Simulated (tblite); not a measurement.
# Run report: Si4H10, geometry relaxation

System: Si4H10 (tetrasilane), SMILES [SiH3][SiH2][SiH2][SiH3].
Method: GFN2-xTB geometry optimisation, gas phase (tblite 0.8.0).

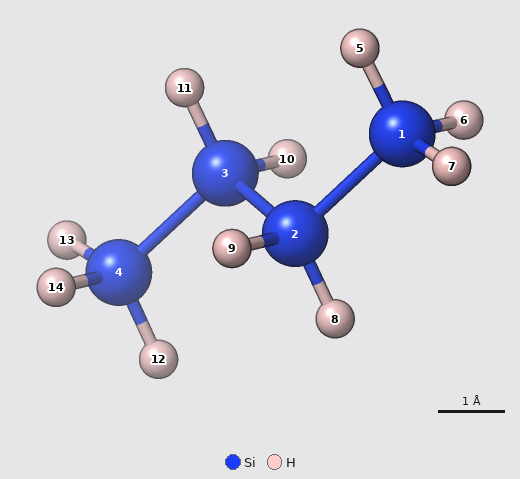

Figure 1. The starting structure (ball-and-stick view, seen at a tilt; atoms are numbered from 1 in the order of the input).

Key numbers:

| quantity | value |
| --- | --- |
| outcome | converged |
| total energy | −325.7904 eV |
| hardware | 1 CPU thread, shared host |
| wall time | 0.98 s |
| peak memory | 0.19 GiB |

The input:
```
{"job": {"kind": "relax", "xc": "GFN2-xTB", "basis": "xTB"}, "charge": 0, "multiplicity": 1}
Si     2.843100    -0.183200     0.077800
Si     0.648000    -0.905600     0.190500
Si    -0.641300     0.906600    -0.210400
Si    -2.829400     0.191700    -0.103700
H      3.070800     0.888700     1.097200
H      3.099400     0.366600    -1.279600
H      3.773900    -1.287700     0.335100
H      0.408700    -1.977200    -0.783600
H      0.369900    -1.468900     1.566300
H     -0.370200     1.459400    -1.562200
H     -0.404200     1.982300     0.781800
H     -3.082500    -0.899300    -1.086000
H     -3.784700     1.295900    -0.329500
H     -3.103000    -0.370200     1.261900
```

The first line tells a small driver script what to run in tblite; the rest is the geometry in Å.

Launched with:
```bash
OMP_NUM_THREADS=1 python <driver script> task.json out
```

Output:
```
step      E/eV     max force
  0    -325.56382    1.106
  1    -325.61106    0.594
  2    -325.65345    0.338
  3    -325.66196    0.333
  4    -325.68282    0.311
  5    -325.69288    0.320
  6    -325.70841    0.319
  7    -325.71797    0.322
  8    -325.72714    0.227
  9    -325.73395    0.214
 10    -325.74079    0.182
 11    -325.74500    0.132
 12    -325.74743    0.108
 13    -325.74991    0.151
 14    -325.75358    0.216
 15    -325.75798    0.228
 16    -325.76149    0.156
 17    -325.76333    0.095
 18    -325.76453    0.111
 19    -325.76651    0.187
 20    -325.77004    0.262
 21    -325.77455    0.245
 22    -325.77781    0.123
 23    -325.77919    0.068
 24    -325.77984    0.063
 25    -325.78083    0.119
 26    -325.78271    0.170
 27    -325.78538    0.172
 28    -325.78763    0.107
 29    -325.78865    0.062
 30    -325.78906    0.047
 31    -325.78934    0.054
 32    -325.78964    0.044
 33    -325.78989    0.033
 34    -325.79007    0.037
 35    -325.79021    0.039
 36    -325.79031    0.028
 37    -325.79036    0.014
 38    -325.79037    0.006
```

Trajectory as extended XYZ (Å, eV, eV/Å), 16 of the 39 frames kept, from step=0 to step=38:
```
14
Properties=species:S:1:pos:R:3:forces:R:3 step=0 energy=-325.56382
Si    2.8431   -0.1832    0.0778    0.0390   0.1000   0.0940
Si    0.6480   -0.9056    0.1905    0.7760  -0.4300   0.6600
Si   -0.6413    0.9066   -0.2104   -0.7340   0.4690  -0.1850
Si   -2.8294    0.1917   -0.1037   -0.3580  -0.0920   0.2450
H     3.0708    0.8887    1.0972    0.0360  -0.3670  -0.4300
H     3.0994    0.3666   -1.2796    0.0710  -0.0980   0.4080
H     3.7739   -1.2877    0.3351    0.1180   0.1890  -0.0440
H     0.4087   -1.9772   -0.7836   -0.0850  -0.0720   0.1000
H     0.3699   -1.4689    1.5663    0.0360   0.1190  -0.6360
H    -0.3702    1.4594   -1.5622    0.0420   0.0390   0.3000
H    -0.4042    1.9823    0.7818    0.0450  -0.0960  -0.2650
H    -3.0825   -0.8993   -1.0860   -0.0220   0.3480   0.2970
H    -3.7847    1.2959   -0.3295    0.0180  -0.3050   0.0170
H    -3.1030   -0.3702    1.2619    0.0160   0.1960  -0.5620
14
Properties=species:S:1:pos:R:3:forces:R:3 step=3 energy=-325.66196
Si    2.8485   -0.1836    0.0823    0.0950  -0.1580  -0.0060
Si    0.6845   -0.9157    0.2148   -0.0590   0.2300  -0.2340
Si   -0.6784    0.9158   -0.2163    0.0050  -0.2580   0.0660
Si   -2.8485    0.1902   -0.0939   -0.0340   0.1130  -0.0720
H     3.0756    0.8693    1.0728    0.1080   0.0090  -0.0440
H     3.1054    0.3613   -1.2544    0.0960   0.0080   0.0860
H     3.7850   -1.2747    0.3322    0.2140   0.0550  -0.0080
H     0.4045   -1.9794   -0.7720    0.0050   0.0320   0.1880
H     0.3705   -1.4672    1.5346   -0.0370  -0.1300   0.0120
H    -0.3670    1.4650   -1.5452    0.0210   0.0930   0.0910
H    -0.4013    1.9793    0.7646    0.0080   0.0230  -0.1400
H    -3.0858   -0.8784   -1.0682   -0.0890   0.0500   0.0320
H    -3.7894    1.2782   -0.3290   -0.2230  -0.0280  -0.0210
H    -3.1050   -0.3608    1.2332   -0.1080  -0.0390   0.0500
14
Properties=species:S:1:pos:R:3:forces:R:3 step=5 energy=-325.69288
Si    2.8621   -0.2011    0.0845    0.0720  -0.0130   0.0360
Si    0.6966   -0.8974    0.2038   -0.1820  -0.0420   0.1070
Si   -0.6964    0.8948   -0.2129    0.1990   0.1120  -0.0350
Si   -2.8633    0.2021   -0.0957   -0.0790   0.0450   0.0650
H     3.0908    0.8606    1.0556    0.1090   0.0880   0.0890
H     3.1201    0.3599   -1.2329    0.1240   0.0590  -0.1500
H     3.8168   -1.2630    0.3300    0.2920  -0.1270   0.0310
H     0.4028   -1.9777   -0.7453    0.0020  -0.0640  -0.0030
H     0.3671   -1.4805    1.5180    0.0270  -0.0100  -0.0770
H    -0.3632    1.4780   -1.5253   -0.0270   0.0140   0.0640
H    -0.3991    1.9799    0.7394   -0.0270  -0.0150  -0.0630
H    -3.0983   -0.8629   -1.0564   -0.1180  -0.1220  -0.1450
H    -3.8186    1.2667   -0.3314   -0.2800   0.1140  -0.0390
H    -3.1188   -0.3603    1.2242   -0.1130  -0.0390   0.1200
14
Properties=species:S:1:pos:R:3:forces:R:3 step=8 energy=-325.72714
Si    2.8922   -0.2249    0.0909    0.1240   0.0420  -0.0180
Si    0.6969   -0.8847    0.2039    0.1720  -0.1450   0.0270
Si   -0.7022    0.8850   -0.2136   -0.1590   0.0990  -0.0180
Si   -2.8959    0.2216   -0.0919   -0.1240  -0.0420  -0.0320
H     3.1258    0.8598    1.0464    0.0660  -0.0250   0.0610
H     3.1561    0.3640   -1.2243    0.0660  -0.0530  -0.0300
H     3.8948   -1.2624    0.3308    0.0420   0.0250  -0.0050
H     0.4005   -1.9858   -0.7155    0.0040  -0.0720  -0.1380
H     0.3659   -1.4987    1.4918   -0.0020  -0.0030   0.1570
H    -0.3614    1.4973   -1.4980   -0.0060   0.0120  -0.1850
H    -0.3992    1.9824    0.7047   -0.0010   0.1010   0.1670
H    -3.1305   -0.8561   -1.0587   -0.0610   0.0420  -0.0070
H    -3.8919    1.2646   -0.3385   -0.0470  -0.0330   0.0240
H    -3.1526   -0.3631    1.2276   -0.0740   0.0520  -0.0020
14
Properties=species:S:1:pos:R:3:forces:R:3 step=10 energy=-325.74079
Si    2.9140   -0.2292    0.0925    0.0700   0.0100  -0.0240
Si    0.7068   -0.8937    0.2092    0.0860   0.0630  -0.1480
Si   -0.7121    0.8931   -0.2163   -0.0700  -0.1010   0.0470
Si   -2.9186    0.2254   -0.0915   -0.0220  -0.0020  -0.0580
H     3.1454    0.8594    1.0507    0.0510  -0.0800   0.0120
H     3.1764    0.3621   -1.2278    0.0420  -0.0900   0.0530
H     3.9306   -1.2631    0.3314   -0.0500   0.1010  -0.0220
H     0.4004   -1.9959   -0.7177    0.0420   0.0220  -0.0560
H     0.3663   -1.5046    1.4944    0.0040  -0.0140   0.1780
H    -0.3623    1.5044   -1.5030   -0.0320  -0.0190  -0.1240
H    -0.4003    1.9911    0.7060   -0.0290   0.0400   0.1140
H    -3.1491   -0.8533   -1.0636   -0.0490   0.0820   0.0380
H    -3.9262    1.2637   -0.3396    0.0190  -0.0840   0.0400
H    -3.1726   -0.3604    1.2311   -0.0620   0.0700  -0.0490
14
Properties=species:S:1:pos:R:3:forces:R:3 step=13 energy=-325.74991
Si    2.9331   -0.2314    0.0923   -0.0740  -0.0040   0.0140
Si    0.7201   -0.8949    0.2039   -0.0610   0.0280   0.0530
Si   -0.7230    0.8918   -0.2147    0.0860  -0.0030   0.0010
Si   -2.9349    0.2291   -0.0951    0.0730   0.0280   0.0100
H     3.1655    0.8501    1.0545    0.0450  -0.0360   0.0290
H     3.1965    0.3517   -1.2257    0.0510  -0.0360  -0.0260
H     3.9529   -1.2542    0.3298    0.0120   0.0050  -0.0010
H     0.4057   -1.9993   -0.7238    0.0650   0.0640  -0.0090
H     0.3697   -1.5066    1.5064    0.0830   0.0940  -0.0840
H    -0.3684    1.5050   -1.5136   -0.0850  -0.0880   0.0600
H    -0.4059    1.9969    0.7150   -0.0720  -0.0930  -0.0120
H    -3.1685   -0.8437   -1.0643   -0.0520   0.0010  -0.0280
H    -3.9502    1.2551   -0.3366   -0.0190  -0.0030   0.0140
H    -3.1939   -0.3506    1.2275   -0.0510   0.0430  -0.0200
14
Properties=species:S:1:pos:R:3:forces:R:3 step=15 energy=-325.75798
Si    2.9424   -0.2345    0.0930   -0.0780  -0.0030   0.0180
Si    0.7262   -0.8881    0.1991   -0.0190  -0.0580   0.1660
Si   -0.7238    0.8847   -0.2111    0.0150   0.0780  -0.0370
Si   -2.9397    0.2365   -0.0994    0.0130  -0.0020   0.0240
H     3.1900    0.8347    1.0610    0.0220   0.0280   0.0450
H     3.2214    0.3352   -1.2241    0.0340   0.0200  -0.0770
H     3.9716   -1.2419    0.3274    0.0460  -0.1010   0.0230
H     0.4202   -1.9924   -0.7301    0.0520   0.0490  -0.0050
H     0.3831   -1.4974    1.5116    0.0930   0.1160  -0.1730
H    -0.3854    1.4938   -1.5179   -0.0690  -0.0770   0.0910
H    -0.4209    1.9910    0.7235   -0.0580  -0.0990  -0.0400
H    -3.1933   -0.8321   -1.0665   -0.0210  -0.0300  -0.0470
H    -3.9725    1.2442   -0.3309   -0.0130   0.0770  -0.0170
H    -3.2207   -0.3347    1.2201   -0.0180   0.0020   0.0290
14
Properties=species:S:1:pos:R:3:forces:R:3 step=18 energy=-325.76453
Si    2.9476   -0.2371    0.0942    0.0820   0.0000  -0.0080
Si    0.7308   -0.8847    0.2038    0.0580   0.0590  -0.0610
Si   -0.7254    0.8816   -0.2099   -0.0900  -0.0640   0.0150
Si   -2.9452    0.2415   -0.1018   -0.0820  -0.0210   0.0000
H     3.2111    0.8249    1.0702   -0.0070   0.0130  -0.0050
H     3.2435    0.3231   -1.2287   -0.0090   0.0110   0.0070
H     3.9880   -1.2409    0.3275   -0.0370  -0.0670   0.0150
H     0.4368   -1.9822   -0.7362    0.0340   0.0290   0.0080
H     0.4012   -1.4819    1.5066    0.0220  -0.0050   0.0390
H    -0.4047    1.4791   -1.5168   -0.0160  -0.0030  -0.0120
H    -0.4378    1.9795    0.7291   -0.0200  -0.0080   0.0050
H    -3.2144   -0.8249   -1.0719    0.0110   0.0010  -0.0060
H    -3.9895    1.2429   -0.3280    0.0440   0.0720  -0.0260
H    -3.2433   -0.3220    1.2175    0.0100  -0.0170   0.0280
14
Properties=species:S:1:pos:R:3:forces:R:3 step=20 energy=-325.77004
Si    2.9609   -0.2381    0.0943    0.1290   0.0210  -0.0080
Si    0.7424   -0.8772    0.2052    0.0320   0.1750  -0.1920
Si   -0.7407    0.8742   -0.2087   -0.0320  -0.1480   0.0490
Si   -2.9619    0.2404   -0.1022   -0.0600  -0.0070   0.0130
H     3.2233    0.8229    1.0774    0.0000  -0.0350  -0.0630
H     3.2564    0.3188   -1.2342   -0.0070  -0.0110   0.0810
H     3.9933   -1.2561    0.3311   -0.0850   0.0050  -0.0020
H     0.4544   -1.9697   -0.7397    0.0230  -0.0060   0.0010
H     0.4196   -1.4682    1.5027   -0.0160  -0.0810   0.1680
H    -0.4217    1.4665   -1.5148   -0.0040   0.0300  -0.0540
H    -0.4535    1.9674    0.7322   -0.0140   0.0320   0.0200
H    -3.2258   -0.8221   -1.0785   -0.0100   0.0070   0.0160
H    -3.9925    1.2576   -0.3314    0.0510   0.0320  -0.0180
H    -3.2556   -0.3172    1.2223   -0.0060  -0.0140  -0.0110
14
Properties=species:S:1:pos:R:3:forces:R:3 step=23 energy=-325.77919
Si    3.0013   -0.2411    0.0948   -0.0050   0.0130   0.0030
Si    0.7717   -0.8455    0.1946   -0.0180   0.0080   0.0100
Si   -0.7747    0.8452   -0.2019    0.0490   0.0030  -0.0050
Si   -3.0029    0.2417   -0.1029    0.0190  -0.0040   0.0180
H     3.2604    0.8090    1.0865    0.0420   0.0040  -0.0530
H     3.2947    0.3033   -1.2357    0.0410   0.0260   0.0450
H     4.0068   -1.2814    0.3373   -0.0520  -0.0050  -0.0010
H     0.4980   -1.9428   -0.7474    0.0090  -0.0370  -0.0060
H     0.4626   -1.4428    1.5047    0.0130  -0.0280   0.0100
H    -0.4643    1.4397   -1.5132   -0.0140   0.0300  -0.0080
H    -0.4935    1.9421    0.7401   -0.0190   0.0250  -0.0080
H    -3.2623   -0.8104   -1.0898   -0.0510  -0.0150   0.0270
H    -4.0050    1.2851   -0.3380    0.0330   0.0150  -0.0140
H    -3.2942   -0.3029    1.2264   -0.0460  -0.0360  -0.0160
14
Properties=species:S:1:pos:R:3:forces:R:3 step=25 energy=-325.78083
Si    3.0050   -0.2406    0.0950   -0.0650  -0.0110  -0.0010
Si    0.7733   -0.8408    0.1928    0.0100  -0.1000   0.0640
Si   -0.7741    0.8415   -0.2012   -0.0100   0.0670  -0.0240
Si   -3.0050    0.2419   -0.1018    0.0250  -0.0120  -0.0040
H     3.2682    0.8072    1.0825    0.0490   0.0510  -0.0020
H     3.3025    0.3033   -1.2311    0.0490   0.0450  -0.0140
H     4.0038   -1.2830    0.3375   -0.0150  -0.0460   0.0090
H     0.5031   -1.9431   -0.7482    0.0130  -0.0040   0.0160
H     0.4677   -1.4433    1.5067    0.0240   0.0070  -0.0550
H    -0.4697    1.4398   -1.5139   -0.0140   0.0180   0.0120
H    -0.4992    1.9419    0.7403   -0.0160   0.0110  -0.0160
H    -3.2708   -0.8097   -1.0881   -0.0420  -0.0100   0.0260
H    -4.0037    1.2879   -0.3395    0.0350   0.0200  -0.0110
H    -3.3025   -0.3040    1.2247   -0.0430  -0.0360   0.0000
14
Properties=species:S:1:pos:R:3:forces:R:3 step=28 energy=-325.78763
Si    3.0197   -0.2383    0.0954   -0.0400  -0.0130  -0.0090
Si    0.7876   -0.8317    0.1930    0.0020  -0.0960   0.0070
Si   -0.7822    0.8313   -0.2013   -0.0970   0.0350  -0.0020
Si   -3.0208    0.2376   -0.0960    0.0040  -0.0090  -0.0360
H     3.3175    0.8115    1.0660    0.0330   0.0650   0.0780
H     3.3518    0.3137   -1.2160    0.0300   0.0230  -0.0860
H     3.9812   -1.3128    0.3431    0.0130  -0.0430   0.0110
H     0.5381   -1.9404   -0.7513   -0.0010   0.0370   0.0500
H     0.5045   -1.4402    1.5087   -0.0030   0.0110  -0.0510
H    -0.5049    1.4395   -1.5163    0.0090  -0.0020   0.0270
H    -0.5358    1.9395    0.7403    0.0140  -0.0030  -0.0190
H    -3.3218   -0.8104   -1.0782   -0.0070   0.0140   0.0200
H    -3.9837    1.3173   -0.3521    0.0570  -0.0380   0.0270
H    -3.3525   -0.3174    1.2204   -0.0140   0.0190  -0.0160
14
Properties=species:S:1:pos:R:3:forces:R:3 step=30 energy=-325.78906
Si    3.0221   -0.2377    0.0951    0.0280   0.0340  -0.0060
Si    0.7909   -0.8324    0.1933   -0.0210   0.0350  -0.0240
Si   -0.7892    0.8298   -0.2011   -0.0190  -0.0210   0.0130
Si   -3.0249    0.2358   -0.0963    0.0040  -0.0150  -0.0060
H     3.3277    0.8148    1.0671    0.0130   0.0020   0.0270
H     3.3620    0.3161   -1.2177    0.0110  -0.0080  -0.0270
H     3.9771   -1.3215    0.3449   -0.0120   0.0020   0.0010
H     0.5456   -1.9374   -0.7503   -0.0150  -0.0140   0.0110
H     0.5123   -1.4380    1.5067   -0.0190  -0.0190   0.0050
H    -0.5120    1.4379   -1.5153    0.0110   0.0020   0.0150
H    -0.5429    1.9376    0.7398    0.0150   0.0050  -0.0110
H    -3.3312   -0.8100   -1.0764   -0.0100  -0.0050  -0.0030
H    -3.9768    1.3225   -0.3533    0.0260  -0.0190   0.0220
H    -3.3621   -0.3184    1.2193   -0.0100   0.0230  -0.0170
14
Properties=species:S:1:pos:R:3:forces:R:3 step=33 energy=-325.78989
Si    3.0252   -0.2330    0.0941    0.0040   0.0210  -0.0030
Si    0.7900   -0.8296    0.1914    0.0240   0.0180   0.0130
Si   -0.7937    0.8277   -0.1997    0.0330   0.0020   0.0000
Si   -3.0251    0.2328   -0.0975   -0.0040  -0.0180   0.0020
H     3.3341    0.8164    1.0711    0.0040  -0.0190  -0.0060
H     3.3682    0.3160   -1.2219    0.0040  -0.0130   0.0100
H     3.9735   -1.3240    0.3456   -0.0220   0.0220  -0.0040
H     0.5460   -1.9383   -0.7479   -0.0130  -0.0100   0.0010
H     0.5125   -1.4396    1.5053   -0.0100   0.0010  -0.0170
H    -0.5130    1.4378   -1.5124    0.0050  -0.0030   0.0090
H    -0.5434    1.9377    0.7377    0.0060  -0.0010  -0.0040
H    -3.3370   -0.8109   -1.0760   -0.0100  -0.0230  -0.0220
H    -3.9708    1.3218   -0.3506   -0.0120   0.0220   0.0030
H    -3.3679   -0.3160    1.2166   -0.0100   0.0010   0.0180
14
Properties=species:S:1:pos:R:3:forces:R:3 step=35 energy=-325.79021
Si    3.0276   -0.2293    0.0934   -0.0170  -0.0050  -0.0020
Si    0.7918   -0.8267    0.1911    0.0300  -0.0250   0.0050
Si   -0.7939    0.8262   -0.1989    0.0070   0.0040   0.0000
Si   -3.0261    0.2301   -0.0978   -0.0120  -0.0050  -0.0070
H     3.3404    0.8161    1.0717    0.0050  -0.0010   0.0040
H     3.3743    0.3157   -1.2223    0.0040  -0.0030  -0.0010
H     3.9691   -1.3249    0.3458   -0.0100   0.0120  -0.0020
H     0.5472   -1.9392   -0.7468   -0.0040   0.0190   0.0140
H     0.5138   -1.4404    1.5038   -0.0050   0.0100  -0.0200
H    -0.5150    1.4378   -1.5108    0.0060  -0.0010  -0.0020
H    -0.5452    1.9379    0.7365    0.0050   0.0010   0.0030
H    -3.3433   -0.8128   -1.0765   -0.0020  -0.0120  -0.0130
H    -3.9676    1.3241   -0.3497   -0.0040   0.0110   0.0000
H    -3.3743   -0.3154    1.2160   -0.0040  -0.0040   0.0200
14
Properties=species:S:1:pos:R:3:forces:R:3 step=38 energy=-325.79037
Si    3.0274   -0.2277    0.0929   -0.0020  -0.0010   0.0000
Si    0.7943   -0.8267    0.1912   -0.0030   0.0000  -0.0030
Si   -0.7935    0.8256   -0.1985   -0.0030  -0.0050   0.0000
Si   -3.0273    0.2283   -0.0984   -0.0020   0.0000   0.0020
H     3.3420    0.8157    1.0729    0.0030   0.0020  -0.0010
H     3.3758    0.3149   -1.2232    0.0020   0.0020   0.0000
H     3.9668   -1.3240    0.3458    0.0020   0.0000   0.0000
H     0.5464   -1.9382   -0.7453   -0.0020   0.0050   0.0000
H     0.5129   -1.4400    1.5018   -0.0030   0.0020   0.0020
H    -0.5144    1.4374   -1.5102    0.0050  -0.0010  -0.0030
H    -0.5445    1.9378    0.7364    0.0020  -0.0020   0.0030
H    -3.3447   -0.8146   -1.0782   -0.0010   0.0010   0.0020
H    -3.9668    1.3255   -0.3489    0.0020  -0.0020  -0.0010
H    -3.3757   -0.3150    1.2175    0.0000  -0.0010   0.0000
```

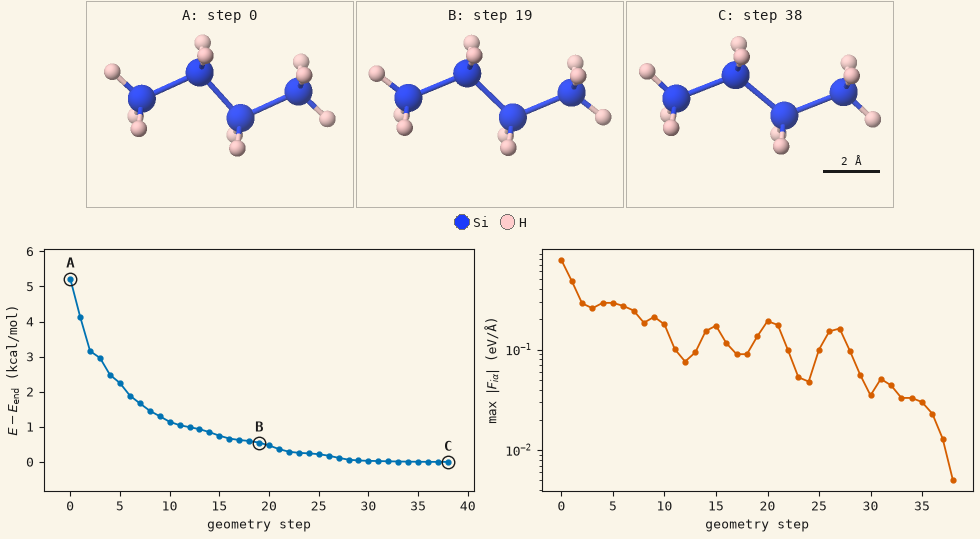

Figure 2. Frames of the relaxation (ball-and-stick view, seen at a tilt) above the curves, on which the letters mark them (steps are counted from 0).

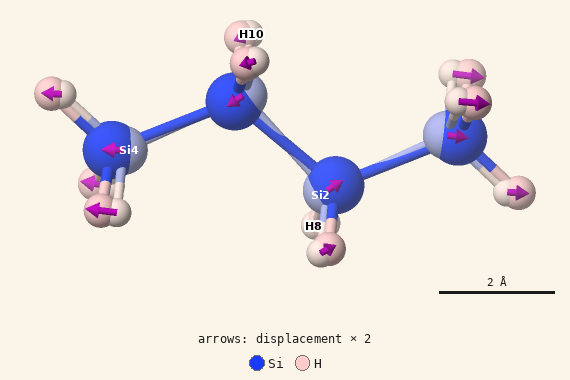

Figure 3. Start (faint) and end (solid) with the displacements as pink arrows, magnified 2 times (ball-and-stick view, seen at a tilt). The two geometries are laid on each other by the best rigid fit. The largest moves after the best rigid fit, 0.29 Å, are those of H5 and H6. Largest moves by element: H 0.29 Å, Si 0.20 Å. Among the contacts that change: Si2–Si3 2.260 → 2.324 Å, Si2–H9 1.512 → 1.474 Å, Si1–H5 1.497 → 1.466 Å, Si1–H6 1.487 → 1.466 Å. Among the angles that change: Si1–Si2–Si3 106.4° → 117.9°, Si2–Si3–Si4 106.5° → 117.9°, H8–Si2–H9 107.6° → 102.6°. After 38 geometry steps the energy has fallen by 5.22 kcal/mol. The largest force component goes from 0.78 to 0.005 eV/Å. (Atoms are counted from 1 in the order of the input.)

Hardware used: one thread of Arm Neoverse N1. The machine was shared with other jobs.
